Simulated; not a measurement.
# C2H6S: rigid torsion scan in Python

The task is a rigid torsion scan, for C2H6S. SMILES: CSC.

All numbers are computed with an electronic-structure code, driven from Python. Level of theory: r2SCAN/def2-SVP.

**1. Starting point**

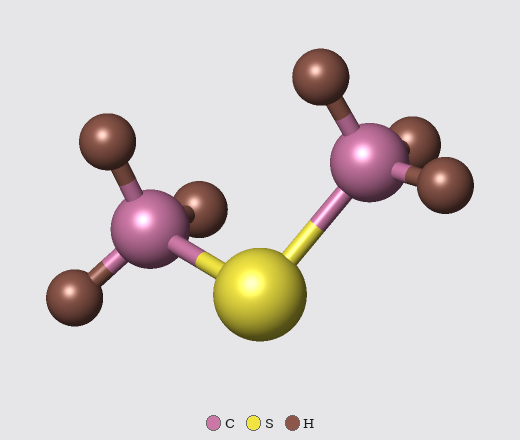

The starting structure, viewed from a chosen angle; carbon pink, sulfur yellow, hydrogen brown.

The script holds or builds the structure itself.

**2. The code**

The input, run_torsion.py:

```python
# -*- coding: utf-8 -*-
"""Energy of C2H6S as one group turns about a bond."""

import dft
from ase import Atoms


def main():
    atoms = Atoms(["C", "S", "C", "H", "H", "H", "H", "H", "H"], positions=[
        (1.2859, 0.4241, 0.2143),
        (0.029, 0.5337, -1.0813),
        (-1.2847, -0.4007, -0.2618),
        (1.5448, -0.6204, 0.4064),
        (2.1866, 0.951, -0.1119),
        (0.9253, 0.8898, 1.1351),
        (-0.9543, -1.4222, -0.0565),
        (-2.1589, -0.4433, -0.9168),
        (-1.5738, 0.088, 0.6723),
    ])

    # start the scan from a relaxed geometry
    first = (
        dft.Crystal.molecule_from_ase(atoms).calculation()
        .basis(gaussian="def2-SVP")
        .functional("r2SCAN")
        .accuracy("medium")
        .relax(force_tolerance=0.02, max_steps=80)
    )
    atoms.positions = first.run(threads=1).report["positions_ang"]

    start = atoms.get_dihedral(2, 1, 0, 3)
    energies = {}
    for turn in range(0, 121, 20):
        turned = atoms.copy()
        turned.set_dihedral(2, 1, 0, 3, start + turn, indices=[0, 3, 4, 5])
        calc = (
            dft.Crystal.molecule_from_ase(turned).calculation()
            .basis(gaussian="def2-SVP")
            .functional("r2SCAN")
            .accuracy("medium")
        )
        energies[round((start + turn) % 360)] = calc.run(threads=1).report["free_energy_ev"]
    floor = min(energies.values())
    print("dihedral C2-S1-C0-H3 (deg)   E - E(min) (kcal/mol)")
    for angle, e in sorted(energies.items()):
        print(f"{angle:8d} {23.060548 * (e - floor):14.3f}  " + "#" * int(30 * (e - floor) / max(max(energies.values()) - floor, 1e-9)))


if __name__ == "__main__":
    main()
```

**3. The calls as engine input**

The engine receives this input (first run):

```yaml
crystal:
  periodic: [false, false, false]
  atoms:
    - { symbol: C, position_ang: [1.2859, 0.4241, 0.2143] }
    - { symbol: S, position_ang: [0.029, 0.5337, -1.0813] }
    - { symbol: C, position_ang: [-1.2847, -0.4007, -0.2618] }
    - { symbol: H, position_ang: [1.5448, -0.6204, 0.4064] }
    - { symbol: H, position_ang: [2.1866, 0.951, -0.1119] }
    - { symbol: H, position_ang: [0.9253, 0.8898, 1.1351] }
    - { symbol: H, position_ang: [-0.9543, -1.4222, -0.0565] }
    - { symbol: H, position_ang: [-2.1589, -0.4433, -0.9168] }
    - { symbol: H, position_ang: [-1.5738, 0.088, 0.6723] }
accuracy: medium
basis:
  gaussian:
    orbitals: def2-SVP
hamiltonian:
  xc: r2scan
relax:
  f_tol: 0.02
  max_steps: 80
```

**4. Running it**

Launch:

```sh
> python run_torsion.py
```

What it wrote:

```text
dihedral C2-S1-C0-H3 (deg)   E - E(min) (kcal/mol)
      61          0.000
      81          0.534  ######
     101          1.690  ####################
     121          2.435  ##############################
     141          2.098  #########################
     161          1.136  ##############
     181          0.558  ######
```

It took 21 s on 1 thread of Intel Xeon Platinum 8488C (Sapphire Rapids), shared host; peak memory 0.23 GiB.

Lines on the test bed's own set-up are left out of the output.

A comment line of the script is reworded here; the code is as run.

**5. Path of the relaxation of run 0**

Step by step:

| step | E - E(step 1) (eV) | largest force component (eV/Å) |
| --- | --- | --- |
| 1 | 0.0000 | 0.2972 |
| 2 | -0.0128 | 0.0965 |
| 3 | -0.0147 | 0.0213 |
| 4 | -0.0148 | 0.0082 |

Step 1 is the start.

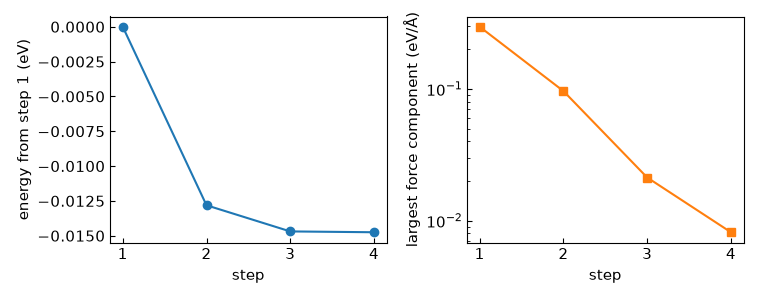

Energy and largest force along the relaxation.

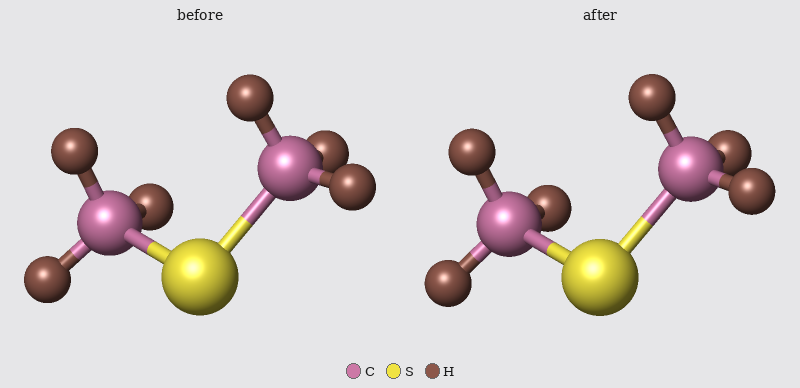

Before and after, at one scale.

Before: Bond lengths: C1–S2 1.808 Å, S2–C3 1.808 Å, C1–H4 1.093 Å, C1–H5 1.093 Å, C1–H6 1.093 Å, C3–H7 1.093 Å, C3–H8 1.093 Å, C3–H9 1.093 Å. Angles: C1–S2–C3 98.6°, S2–C1–H4 110.4°, S2–C1–H5 109.2°, S2–C1–H6 110.4°, H4–C1–H5 108.5°, H4–C1–H6 109.7°, H5–C1–H6 108.5°, S2–C3–H7 110.4°, S2–C3–H8 109.2°, S2–C3–H9 110.4°, H7–C3–H8 108.5°, H7–C3–H9 109.7°, H8–C3–H9 108.5°.

After: Bond lengths: C1–S2 1.811 Å, S2–C3 1.811 Å, C1–H4 1.102 Å, C1–H5 1.100 Å, C1–H6 1.102 Å, C3–H7 1.102 Å, C3–H8 1.100 Å, C3–H9 1.102 Å. Angles: C1–S2–C3 99.2°, S2–C1–H4 111.5°, S2–C1–H5 107.1°, S2–C1–H6 111.5°, H4–C1–H5 108.6°, H4–C1–H6 109.5°, H5–C1–H6 108.6°, S2–C3–H7 111.5°, S2–C3–H8 107.1°, S2–C3–H9 111.5°, H7–C3–H8 108.6°, H7–C3–H9 109.5°, H8–C3–H9 108.6°.

Run 0 is this relaxation; the runs after it count from 1.

**6. The engine's runs**

One row for each of the 7 runs:

| run | turn (°) | energy from run 1 (eV) | SCF cycles | CPU time (s) |
| --- | --- | --- | --- | --- |
| 1 | 0 | 0.0000 | 14 | 1.5 |
| 2 | 20 | 0.0232 | 15 | 1.6 |
| 3 | 40 | 0.0733 | 14 | 1.6 |
| 4 | 60 | 0.1056 | 15 | 1.6 |
| 5 | 80 | 0.0910 | 15 | 1.6 |
| 6 | 100 | 0.0493 | 15 | 1.6 |
| 7 | 120 | 0.0242 | 15 | 1.6 |

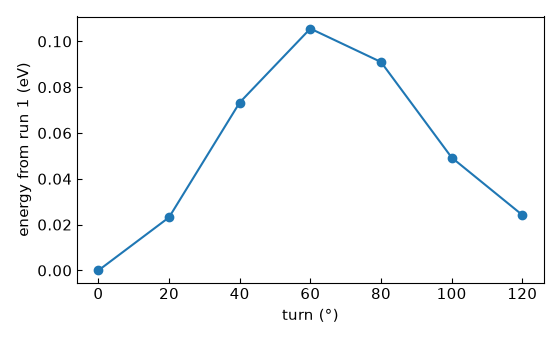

Energy against turn; lines join the points.

**7. What came out**

| quantity | value |
| --- | --- |
| runs compared | 7 |
| range of energy | 0.106 eV |
| lowest point, turn (°) | 0 |

In words: The lowest point lies at a turn of 0°, the highest 0.106 eV (10.2 kJ/mol) above it at 60°. The grid can miss the true lowest and highest points, and the rest of the molecule is held rigid. Run 0: The relaxation took 3 moves; the largest shift is 0.040 Å. The scan is rigid and the energies are electronic, in a modest basis. With rigid groups the curve can differ much from the relaxed path, the start wasn't checked as a minimum of this torsion, and equivalent turns needn't return to the same energy.
